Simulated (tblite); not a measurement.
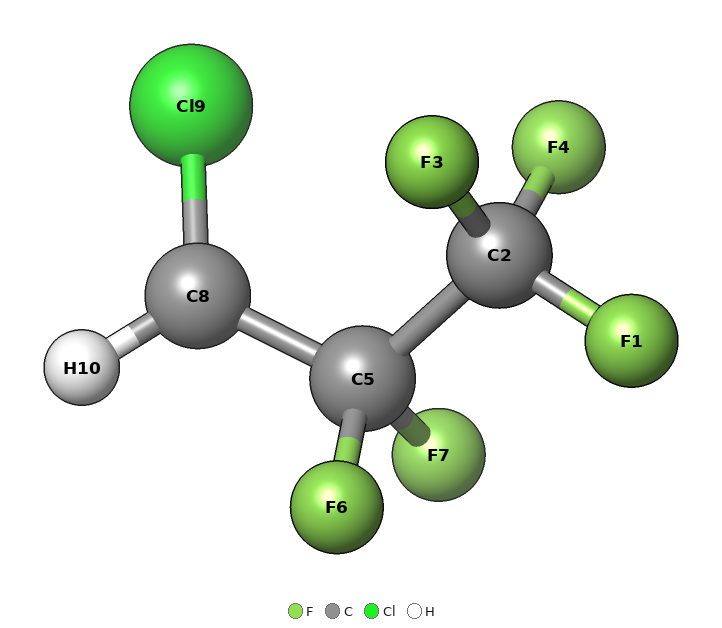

The atoms are numbered. The species is neutral and a spin doublet. The computed structure is the end point of a GFN2-xTB optimisation. A GFN2-xTB frequency run at this geometry shows a minimum.

Give these bond angles: F1–C2–F3, F1–C2–F4, F1–C2–C5, C2–C5–F7, C2–C5–C8, F4–C2–C5, C5–C8–Cl9, C5–C8–H10, F6–C5–F7, F6–C5–C8, F7–C5–C8, Cl9–C8–H10.

| angle | degrees |
| --- | --- |
| F1–C2–F3 | 107.8 |
| F1–C2–F4 | 107.8 |
| F1–C2–C5 | 111.5 |
| C2–C5–F7 | 106.1 |
| C2–C5–C8 | 114.3 |
| F4–C2–C5 | 111.4 |
| C5–C8–Cl9 | 121.1 |
| C5–C8–H10 | 118.7 |
| F6–C5–F7 | 105.0 |
| F6–C5–C8 | 109.7 |
| F7–C5–C8 | 113.2 |
| Cl9–C8–H10 | 119.8 |

The GFN2-xTB harmonic vibrations run behind this (10 atoms in its input) took 0.29 s of wall time on one thread of Arm Neoverse V1, with a peak memory of 0.17 GiB. The host was shared, so the time is rough.
